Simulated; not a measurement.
## Electronic structure of CHF2GaO in real space

| atom | x (Å) | y (Å) | z (Å) |
| --- | --- | --- | --- |
| C | -0.2195 | 0.7288 | -1.4392 |
| F | -1.2411 | 0.7473 | -0.5005 |
| F | 0.5778 | -0.3445 | -1.0677 |
| Ga | 1.3861 | 2.6057 | 0.0610 |
| O | 0.4664 | 1.8606 | -1.4186 |
| H | -0.6634 | 0.4927 | -2.4085 |

Geometry: B3LYP-D3(BJ)/6-311G**.

The calculation used isolated molecule in a Gaussian basis; Kohn-Sham density functional theory, functional PBE0.

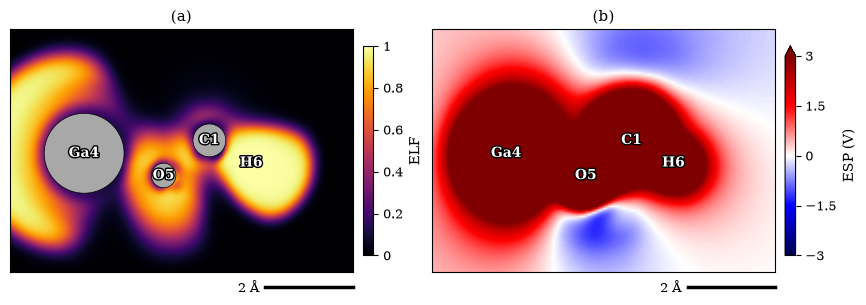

Figure 1. (a) electron localisation function; (b) electrostatic potential on the plane of atoms O5, C1 and H6. Grey discs cover the atomic cores in the ELF map.

Describe what can be read from this map.

The section cuts through C, Ga, O and H sites.
C–O (1.32 Å): the ELF peaks at about 0.90 between the atoms, as expected for a polar covalent bond.
Ga–O (1.89 Å): the ELF peaks at about 0.85 in the valence shell of O, 0.6 Å from its nucleus, and is about 0.25 at the midpoint.
C–H (1.09 Å): the ELF climbs to about 1 towards the hydrogen, as it does in any bond to H: a covalent bond by its length.
The ELF also peaks beside O5, away from the bonds: lone-pair regions.
In this plane, outside the dense part of the molecule, the potential is most negative (−1.3 V) near O5.

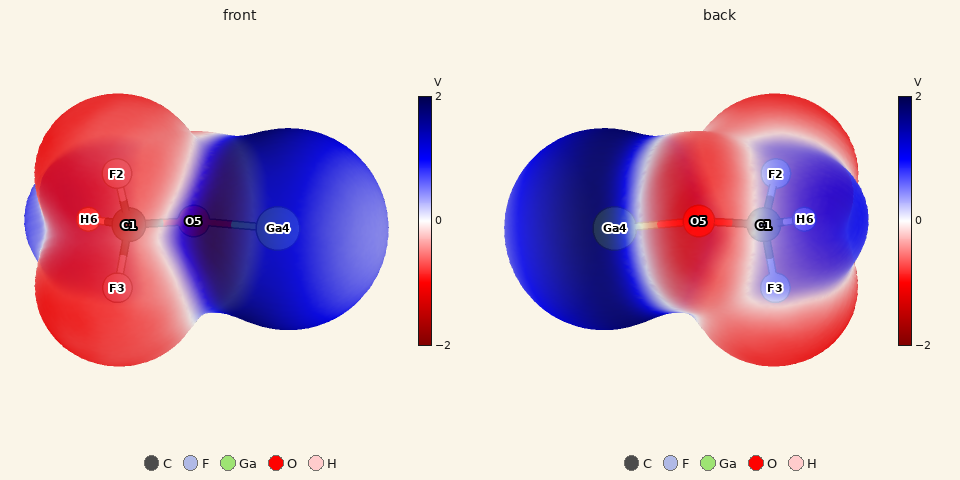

Figure 2. The electrostatic potential painted on the density surface at 0.002 e/bohr³, seen from the front and from behind; red is negative and blue positive.

Where is the surface potential most negative and most positive?

The most negative region (about −1.0 V) lies over F2, F3 and O5, the most positive (about +2.0 V) over Ga4.

What dipole moment does the calculation give?

Its dipole moment is 2.31 D.

Time and hardware: the run behind this (6 atoms in its input) took 7.2 s of wall time on 2 threads of Arm Neoverse V1. The command was `dft run input.yaml --threads 2 --pin off --max-ram 4350MiB --events-out events.jsonl --progress --plain --runs-dir runs`. The host was shared with other jobs. The program was a development build.
